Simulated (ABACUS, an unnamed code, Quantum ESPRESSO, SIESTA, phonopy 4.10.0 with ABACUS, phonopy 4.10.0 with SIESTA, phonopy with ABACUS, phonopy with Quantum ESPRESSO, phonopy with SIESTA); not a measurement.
# KH3Pb (Pm-3m): zone-centre modes from displaced atoms, part 2 of 2

Aim: the zone-centre modes of KH3Pb (Pm-3m) from the forces on displaced atoms, in more than one program.

Quantum ESPRESSO 7.5; DFT LDA, scalar-relativistic, plane waves, PseudoDojo norm-conserving pseudopotentials (first level; the others are named where they enter).

So far, highest optical zone-centre mode (no LO-TO term) (cm⁻¹): step 5 (force constants by phonopy, Quantum ESPRESSO LDA (own cell)) 335.

The structure was built from a prototype and need not be the compound's stable phase.

## 7. From forces to phonons, ABACUS LDA

Input file phonons.py:

```python
import numpy as np
import phonopy

ph = phonopy.load('phonopy_disp.yaml', produce_fc=False, is_nac=False)
f = np.load('forces.npy')
ph.forces = f - f.mean(axis=1, keepdims=True)
ph.produce_force_constants()
ph.symmetrize_force_constants()
ph.run_qpoints([[0, 0, 0]])
print('THz', np.round(ph.qpoints.frequencies[0], 3))
ph.set_irreps([0, 0, 0], degeneracy_tolerance=0.05)
ph.show_irreps()
```

Started as:

```sh
$ python phonons.py
```

What it wrote:

```text
THz [-29.46  -29.46  -29.46   -2.905  -2.905  -2.905  -0.     -0.     -0.
   1.352   1.352   1.352   9.903   9.903   9.903]

-------------------------------
  Irreducible representations
-------------------------------
q-point: [0. 0. 0.]
Point group: m-3m
Point group at q-point: m-3m

Original rotation matrices:

     1         2         3         4         5         6
 --------  --------  --------  --------  --------  --------
  1  0  0  -1  0  0   0 -1  0   0  1  0  -1  0  0   1  0  0
  0  1  0   0 -1  0   1  0  0  -1  0  0   0 -1  0   0  1  0
  0  0  1   0  0 -1   0  0  1   0  0 -1   0  0  1   0  0 -1

     7         8         9        10        11        12
 --------  --------  --------  --------  --------  --------
  0  1  0   0 -1  0   1  0  0  -1  0  0   0 -1  0   0  1  0
 -1  0  0   1  0  0   0 -1  0   0  1  0  -1  0  0   1  0  0
  0  0  1   0  0 -1   0  0 -1   0  0  1   0  0 -1   0  0  1

    13        14        15        16        17        18
 --------  --------  --------  --------  --------  --------
 -1  0  0   1  0  0   0  1  0   0 -1  0   0  0  1   0  0 -1
  0  1  0   0 -1  0   1  0  0  -1  0  0   1  0  0  -1  0  0
  0  0 -1   0  0  1   0  0 -1   0  0  1   0  1  0   0 -1  0

    19        20        21        22        23        24
 --------  --------  --------  --------  --------  --------
  0  0  1   0  0 -1   0  0  1   0  0 -1   0  0  1   0  0 -1
  0 -1  0   0  1  0  -1  0  0   1  0  0   0  1  0   0 -1  0
  1  0  0  -1  0  0   0 -1  0   0  1  0  -1  0  0   1  0  0

    25        26        27        28        29        30
 --------  --------  --------  --------  --------  --------
  0  0 -1   0  0  1   0  0 -1   0  0  1   0  0 -1   0  0  1
  1  0  0  -1  0  0   0 -1  0   0  1  0  -1  0  0   1  0  0
  0 -1  0   0  1  0  -1  0  0   1  0  0   0  1  0   0 -1  0

    31        32        33        34        35        36
 --------  --------  --------  --------  --------  --------
  0  0 -1   0  0  1   0  1  0   0 -1  0   1  0  0  -1  0  0
[...]
37        38        39        40        41        42
 --------  --------  --------  --------  --------  --------
[...]
43        44        45        46        47        48
 --------  --------  --------  --------  --------  --------
[...]
Transformation matrix:

 1.000  0.000  0.000
 0.000  1.000  0.000
 0.000  0.000  1.000

Rotation matrices after transformation matrix:

     E         i        C4        S4       C4^2       sgh
 --------  --------  --------  --------  --------  --------
[...]
C4        S4       C4^2       sgh       C2        sgd
 --------  --------  --------  --------  --------  --------
[...]
C4^2       sgh       C2        sgd       C3        S6
 --------  --------  --------  --------  --------  --------
[...]
C2        sgd       C3        S6        C4        S4
 --------  --------  --------  --------  --------  --------
[...]
C3        S6        C2        sgd       C3        S6
 --------  --------  --------  --------  --------  --------
[...]
C4        S4        C3        S6        C4        S4
 --------  --------  --------  --------  --------  --------
[...]
0  1  0   0 -1  0   0  0  1   0  0 -1   0  0  1   0  0 -1
  1  0  0  -1  0  0   1  0  0  -1  0  0   0 -1  0   0  1  0

    C3        S6        C2        sgd       C3        S6
 --------  --------  --------  --------  --------  --------
  0 -1  0   0  1  0  -1  0  0   1  0  0   0 -1  0   0  1  0
  0  0  1   0  0 -1   0  0  1   0  0 -1   0  0 -1   0  0  1
 -1  0  0   1  0  0   0  1  0   0 -1  0   1  0  0  -1  0  0

    C2        sgd       C3        S6        C4        S4
 --------  --------  --------  --------  --------  --------
 -1  0  0   1  0  0   0  1  0   0 -1  0   1  0  0  -1  0  0
  0  0 -1   0  0  1   0  0 -1   0  0  1   0  0 -1   0  0  1
  0 -1  0   0  1  0  -1  0  0   1  0  0   0  1  0   0 -1  0

Character table:

  1 ( -29.460): T1u
    ( 3,   0.0) ( 3, 180.0) ( 1,   0.0) ( 1, 180.0) ( 1, 180.0) ( 1,   0.0)
    ( 1,   0.0) ( 1, 180.0) ( 1, 180.0) ( 1,   0.0) ( 1, 180.0) ( 1,   0.0)
    ( 1, 180.0) ( 1,   0.0) ( 1, 180.0) ( 1,   0.0) ( 0,   0.0) ( 0,   0.0)
    ( 1, 180.0) ( 1,   0.0) ( 0,   0.0) ( 0,   0.0) ( 1,   0.0) ( 1, 180.0)
    ( 0,   0.0) ( 0,   0.0) ( 1, 180.0) ( 1,   0.0) ( 0,   0.0) ( 0,   0.0)
    ( 1,   0.0) ( 1, 180.0) ( 0,   0.0) ( 0,   0.0) ( 1,   0.0) ( 1, 180.0)
    ( 0,   0.0) ( 0,   0.0) ( 1, 180.0) ( 1,   0.0) ( 0,   0.0) ( 0,   0.0)
    ( 1, 180.0) ( 1,   0.0) ( 0,   0.0) ( 0,   0.0) ( 1,   0.0) ( 1, 180.0)

  4 (  -2.905): T2u
    ( 3,   0.0) ( 3, 180.0) ( 1, 180.0) ( 1,   0.0) ( 1, 180.0) ( 1,   0.0)
    ( 1, 180.0) ( 1,   0.0) ( 1, 180.0) ( 1,   0.0) ( 1,   0.0) ( 1, 180.0)
    ( 1, 180.0) ( 1,   0.0) ( 1,   0.0) ( 1, 180.0) ( 0,   0.0) ( 0,   0.0)
    ( 1,   0.0) ( 1, 180.0) ( 0,   0.0) ( 0,   0.0) ( 1, 180.0) ( 1,   0.0)
    ( 0,   0.0) ( 0,   0.0) ( 1,   0.0) ( 1, 180.0) ( 0,   0.0) ( 0,   0.0)
    ( 1, 180.0) ( 1,   0.0) ( 0,   0.0) ( 0,   0.0) ( 1, 180.0) ( 1,   0.0)
    ( 0,   0.0) ( 0,   0.0) ( 1,   0.0) ( 1, 180.0) ( 0,   0.0) ( 0,   0.0)
    ( 1,   0.0) ( 1, 180.0) ( 0,   0.0) ( 0,   0.0) ( 1, 180.0) ( 1,   0.0)

  7 (  -0.000): T1u
[...]
10 (   1.352): T1u
[...]
13 (   9.903): T1u
    ( 3,   0.0) ( 3, 180.0) ( 1,   0.0) ( 1, 180.0) ( 1, 180.0) ( 1,   0.0)
    ( 1,   0.0) ( 1, 180.0) ( 1, 180.0) ( 1,   0.0) ( 1, 180.0) ( 1,   0.0)
    ( 1, 180.0) ( 1,   0.0) ( 1, 180.0) ( 1,   0.0) ( 0,   0.0) ( 0,   0.0)
    ( 1, 180.0) ( 1,   0.0) ( 0,   0.0) ( 0,   0.0) ( 1,   0.0) ( 1, 180.0)
    ( 0,   0.0) ( 0,   0.0) ( 1, 180.0) ( 1,   0.0) ( 0,   0.0) ( 0,   0.0)
    ( 1,   0.0) ( 1, 180.0) ( 0,   0.0) ( 0,   0.0) ( 1,   0.0) ( 1, 180.0)
    ( 0,   0.0) ( 0,   0.0) ( 1, 180.0) ( 1,   0.0) ( 0,   0.0) ( 0,   0.0)
    ( 1, 180.0) ( 1,   0.0) ( 0,   0.0) ( 0,   0.0) ( 1,   0.0) ( 1, 180.0)
```

Numbers from this step:

- highest optical zone-centre mode (no LO-TO term): 330.3 cm⁻¹
- lowest optical zone-centre mode: -982.7 cm⁻¹

No LO-TO term; unit eigenvectors of the mass-weighted matrix. The modes at Γ (shares of kinetic energy by element, %) (negative means imaginary):

```tsv
mode	frequency (cm⁻¹)	symmetry	K %	Pb %	H %
1	-982.7	T1u	0	0	100
2	-982.7	T1u	0	0	100
3	-982.7	T1u	0	0	100
4	-96.9	T2u	0	0	100
5	-96.9	T2u	0	0	100
6	-96.9	T2u	0	0	100
7	0.0	T1u	16	83	1
8	0.0	T1u	16	83	1
9	0.0	T1u	16	83	1
10	45.1	T1u	83	14	2
11	45.1	T1u	83	14	2
12	45.1	T1u	83	14	2
13	330.3	T1u	1	2	97
14	330.3	T1u	1	2	97
15	330.3	T1u	1	2	97
```

The highest optical mode goes from 335 cm⁻¹ in the first level to 330 cm⁻¹ in the same cell.

## 8. Side by side: Quantum ESPRESSO LDA PseudoDojo 64 (own cell) and ABACUS LDA PseudoDojo 64

Both runs label their modes, so like is set beside like.

Worked out from the results:

* root-mean-square difference: 6.37 cm⁻¹
* largest difference: 11.83 cm⁻¹

Optical modes, paired by symmetry label. Frequencies side by side, by row:

```tsv
q (reciprocal lattice)	mode	Quantum ESPRESSO LDA PseudoDojo 64 (own cell) (cm⁻¹)	ABACUS LDA PseudoDojo 64 (cm⁻¹)
0 0 0	1	-982.5	-982.7
0 0 0	2	-982.5	-982.7
0 0 0	3	-982.5	-982.7
0 0 0	4	-85.09	-96.92
0 0 0	5	-85.09	-96.92
0 0 0	6	-85.09	-96.92
0 0 0	10	44.86	45.09
0 0 0	11	44.86	45.09
0 0 0	12	44.86	45.09
0 0 0	13	335	330.3
0 0 0	14	335	330.3
0 0 0	15	335	330.3
```

The largest difference on the solved modes is 11.8 cm⁻¹, 1.2 % of the first level's largest frequency in size, on a mode that goes from 85i to 97i cm⁻¹.

## 9. Forces on displaced atoms, SIESTA LDA SZP

Strictly confined atomic orbitals (SZP) keep the basis small; forces then carry an error of the basis and a ripple from the real-space grid.

This step: DFT LDA, numerical atomic orbitals (SZP), PseudoDojo norm-conserving pseudopotentials converted to PSML (SIESTA 5.4.2).

Input file forces.py:

```python
import os
import numpy as np
from ase.io import read, write
from ase.units import Rydberg
from ase.calculators.siesta import Siesta
from ase.calculators.siesta.parameters import Species
from glob import glob

def calculator(label):
    return Siesta(label='siesta', directory=label, command='mpirun -n 2 siesta < PREFIX.fdf > PREFIX.out', xc='PW92', basis_set='SZP',
                  energy_shift=0.01 * Rydberg, mesh_cutoff=800 * Rydberg, spin='non-polarized', pseudo_path=os.path.abspath('pseudo'), symlink_pseudos=True,
                  species=[Species(symbol=e, basis_set='SZP', pseudopotential=e + '.psml') for e in ['K', 'Pb', 'H']],
                  fdf_arguments={'kgrid.MonkhorstPack': ['6 0 0 0.0', '0 6 0 0.0', '0 0 6 0.0'], 'SCF.DM.Tolerance': 1e-6, 'MaxSCFIterations': 200, 'SCF.MustConverge': True,
                                 'ElectronicTemperature': '0.01 eV', 'SCF.Mixer.Weight': 0.2, 'SCF.Mixer.History': 8, 'Diag.ParallelOverK': True,
                                 'Grid.CellSampling': ['0.5 0.5 0.0', '0.5 0.0 0.5', '0.0 0.5 0.5']})

forces = []
for name in sorted(glob('POSCAR-*')):
    atoms = read(name, format='vasp')
    atoms.calc = calculator(name.replace('POSCAR', 'disp'))
    forces.append(atoms.get_forces())
    print(name, 'energy', round(atoms.get_potential_energy(), 6), 'eV  largest force', round(float(abs(forces[-1]).max()), 5), 'eV/A', flush=True)
np.save('forces.npy', np.array(forces))
```

Input file POSCAR:

```
K  Pb H 
 1.0000000000000000
     4.4092135000000008    0.0000000000000000    0.0000000000000000
     0.0000000000000000    4.4092135000000008    0.0000000000000000
     0.0000000000000000    0.0000000000000000    4.4092135000000008
 K   Pb  H  
   1   1   3
Direct
  0.0000000000000000  0.0000000000000000  0.0000000000000000
  0.5000000000000000  0.5000000000000000  0.5000000000000000
  0.5000000000000000  0.5000000000000000  0.0000000000000000
  0.5000000000000000  0.0000000000000000  0.5000000000000000
  0.0000000000000000  0.5000000000000000  0.5000000000000000
```

Input file displace.py:

```python
import phonopy
from phonopy.interface.calculator import read_crystal_structure, write_supercells_with_displacements

cell, info = read_crystal_structure('POSCAR', interface_mode='vasp')
ph = phonopy.Phonopy(cell, supercell_matrix=[1, 1, 1], primitive_matrix='P')
ph.generate_displacements(distance=0.01)
write_supercells_with_displacements('vasp', ph.supercell, ph.supercells_with_displacements)
ph.save('phonopy_disp.yaml')
print(len(ph.supercells_with_displacements), 'displaced supercells of', len(ph.supercell), 'atoms')
```

Started as:

```sh
$ python displace.py
$ python forces.py
```

What it wrote:

```text
POSCAR-001 energy -2770.553344 eV  largest force 0.00978 eV/A
POSCAR-002 energy -2770.553305 eV  largest force 0.01306 eV/A
POSCAR-003 energy -2770.553433 eV  largest force 0.01775 eV/A
```

Worked out from the results:

- net force left over, by displaced cell: 0, 4.10e-4, 2.30e-4 eV/Å

The largest force components lie between 0.0098 and 0.018 eV/Å.

## 10. From forces to phonons, SIESTA LDA SZP

phonons.py is that of step 7.

Started as:

```sh
$ python phonons.py
```

What it wrote:

```text
THz [-25.534 -25.534 -25.534  -4.931  -4.931  -4.931  -0.     -0.      0.
   1.753   1.753   1.753   9.918   9.918   9.918]

-------------------------------
  Irreducible representations
-------------------------------
q-point: [0. 0. 0.]
Point group: m-3m
Point group at q-point: m-3m

Original rotation matrices:

     1         2         3         4         5         6
 --------  --------  --------  --------  --------  --------
  1  0  0  -1  0  0   0 -1  0   0  1  0  -1  0  0   1  0  0
  0  1  0   0 -1  0   1  0  0  -1  0  0   0 -1  0   0  1  0
  0  0  1   0  0 -1   0  0  1   0  0 -1   0  0  1   0  0 -1

     7         8         9        10        11        12
 --------  --------  --------  --------  --------  --------
[...]
13        14        15        16        17        18
 --------  --------  --------  --------  --------  --------
[...]
37        38        39        40        41        42
[...]
43        44        45        46        47        48
[...]
Transformation matrix:

 1.000  0.000  0.000
[...]
C2        sgd       C3        S6        C4        S4
[...]
C3        S6        C2        sgd       C3        S6
[...]
C4        S4        C3        S6        C4        S4
[...]
C3        S6        C2        sgd       C3        S6
 --------  --------  --------  --------  --------  --------
[...]
C2        sgd       C3        S6        C4        S4
 --------  --------  --------  --------  --------  --------
[...]
0  0 -1   0  0  1   0  0 -1   0  0  1   0  0 -1   0  0  1
  0 -1  0   0  1  0  -1  0  0   1  0  0   0  1  0   0 -1  0

Character table:

  1 ( -25.534): T1u
    ( 3,   0.0) ( 3, 180.0) ( 1,   0.0) ( 1, 180.0) ( 1, 180.0) ( 1,   0.0)
    ( 1,   0.0) ( 1, 180.0) ( 1, 180.0) ( 1,   0.0) ( 1, 180.0) ( 1,   0.0)
    ( 1, 180.0) ( 1,   0.0) ( 1, 180.0) ( 1,   0.0) ( 0,   0.0) ( 0,   0.0)
[...]
4 (  -4.931): T2u
[...]
7 (  -0.000): T1u
[...]
10 (   1.753): T1u
[...]
13 (   9.918): T1u
[...]
( 0,   0.0) ( 0,   0.0) ( 1, 180.0) ( 1,   0.0) ( 0,   0.0) ( 0,   0.0)
    ( 1, 180.0) ( 1,   0.0) ( 0,   0.0) ( 0,   0.0) ( 1,   0.0) ( 1, 180.0)
```

Numbers from this step:

| Quantity | Value |
| --- | --- |
| highest optical zone-centre mode (no LO-TO term) | 330.8 cm⁻¹ |
| lowest optical zone-centre mode | -851.7 cm⁻¹ |

No LO-TO term; unit eigenvectors of the mass-weighted matrix. Modes at Γ, with each element's share of the kinetic energy (negative means imaginary):

```tsv
mode	frequency (cm⁻¹)	symmetry	K %	Pb %	H %
1	-851.7	T1u	0	0	100
2	-851.7	T1u	0	0	100
3	-851.7	T1u	0	0	100
4	-164.5	T2u	0	0	100
5	-164.5	T2u	0	0	100
6	-164.5	T2u	0	0	100
7	0.0	T1u	16	83	1
8	0.0	T1u	16	83	1
9	0.0	T1u	16	83	1
10	58.5	T1u	84	15	2
11	58.5	T1u	84	15	2
12	58.5	T1u	84	15	2
13	330.8	T1u	1	2	97
14	330.8	T1u	1	2	97
15	330.8	T1u	1	2	97
```

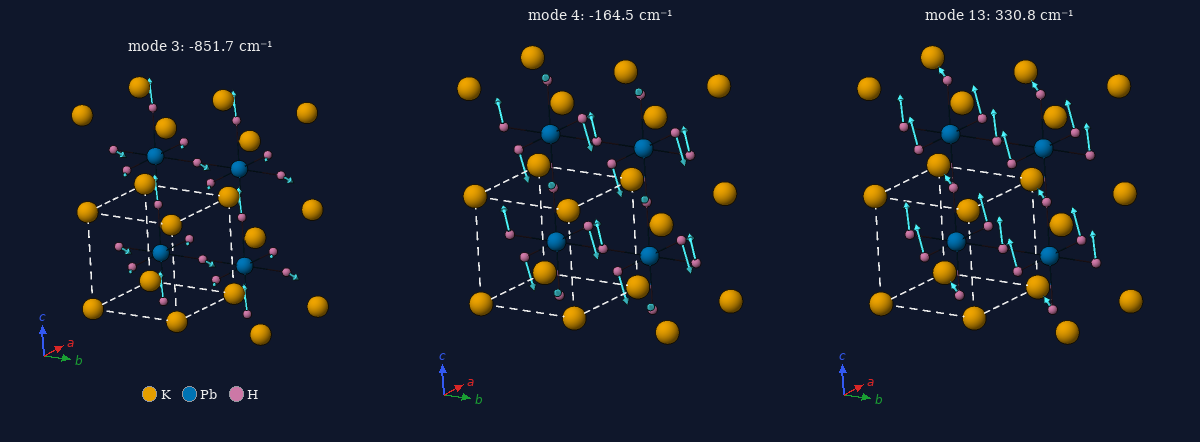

Displacement patterns of modes 3, 4 and 13 at Γ; arrows are exaggerated. 1×2×2 cells are drawn. Some periodic images of atoms are drawn too.

The highest optical mode goes from 335 cm⁻¹ in the first level to 331 cm⁻¹ in the same cell.

## 11. The two compared: Quantum ESPRESSO LDA PseudoDojo 64 (own cell) and SIESTA LDA SZP

Worked out from the results:

```yaml
root_mean_square_difference: 76.81 cm⁻¹
largest_difference: 130.8 cm⁻¹
```

Optical modes, paired by symmetry label. Frequencies side by side, by row:

```tsv
q (reciprocal lattice)	mode	Quantum ESPRESSO LDA PseudoDojo 64 (own cell) (cm⁻¹)	SIESTA LDA SZP (cm⁻¹)
0 0 0	1	-982.5	-851.7
0 0 0	2	-982.5	-851.7
0 0 0	3	-982.5	-851.7
0 0 0	4	-85.09	-164.5
0 0 0	5	-85.09	-164.5
0 0 0	6	-85.09	-164.5
0 0 0	10	44.86	58.49
0 0 0	11	44.86	58.49
0 0 0	12	44.86	58.49
0 0 0	13	335	330.8
0 0 0	14	335	330.8
0 0 0	15	335	330.8
```

The largest difference on the solved modes is 130.8 cm⁻¹, 13 % of the first level's largest frequency in size, on a mode that goes from 982i to 852i cm⁻¹.

## 12. All levels side by side

Results are set side by side.

Optical modes at the zone centre, no LO-TO term. Levels:

```tsv
level	volume (Å³/atom)	highest (cm⁻¹)	median (cm⁻¹)	lowest optical (cm⁻¹)	imaginary modes
Quantum ESPRESSO LDA PseudoDojo 64 (own cell)	17.14	335	-20.1	-982.5	6
ABACUS LDA PseudoDojo 64	17.14	330.3	-25.9	-982.7	6
SIESTA LDA SZP	17.14	330.8	-53	-851.7	6
```

The highest mode spans 330.3 to 335.0 cm⁻¹ over the rows.

## 13. Outcome

```
space group after relaxation                                                   : Pm-3m
highest and lowest optical mode, Quantum ESPRESSO LDA PseudoDojo 64 (own cell) : 335 and -982 cm⁻¹
highest and lowest optical mode, ABACUS LDA PseudoDojo 64                      : 330 and -983 cm⁻¹
highest and lowest optical mode, SIESTA LDA SZP                                : 331 and -852 cm⁻¹
highest optical zone-centre mode (no LO-TO term) (first level)                 : 335.0 cm⁻¹
```

In words: With Quantum ESPRESSO LDA the optical modes of KH3Pb at the zone centre run from 982i to 335 cm⁻¹, so the structure is a saddle point at this level. Without the LO-TO term the highest polar mode is the transverse one. In the first level's cell, ABACUS LDA PseudoDojo 64 misses Quantum ESPRESSO LDA PseudoDojo 64 by 0.65 %, and SIESTA LDA SZP, the farthest, misses it by 7.8 % of its largest frequency in size (root mean square). ABACUS LDA PseudoDojo 64 and SIESTA LDA SZP stand 7.5 % apart by the same measure. Imaginary modes count as negative numbers here; near zero a small change of the force constants moves a frequency far, so these shares overstate differences in soft modes and another measure could rank the levels otherwise. Every level has imaginary modes at the zone centre, so this structure is a saddle point. No LO-TO term was added to the displaced-cell results, so polar modes near Γ lack their splitting. These are harmonic frequencies at zero temperature: anharmonic shifts and linewidths and thermal expansion are left out. Spin-orbit coupling is left out, which can matter for the heavy elements here. The unnamed code's run uses PAW files made for PBE under another functional. The structure is a hypothetical one, built on a prototype.

[Host names and launcher messages were left out of these logs when they were recorded.]

[Logs are printed without paths, hosts, clocks, repeated set-up lines and the standing remarks that a program may print on its own settings, such as how far it seeks lower states.]

[Hosts, paths, dates, database ids (printed as entryN), source tags and the programs' standing remarks are cut or masked in the printed files.]
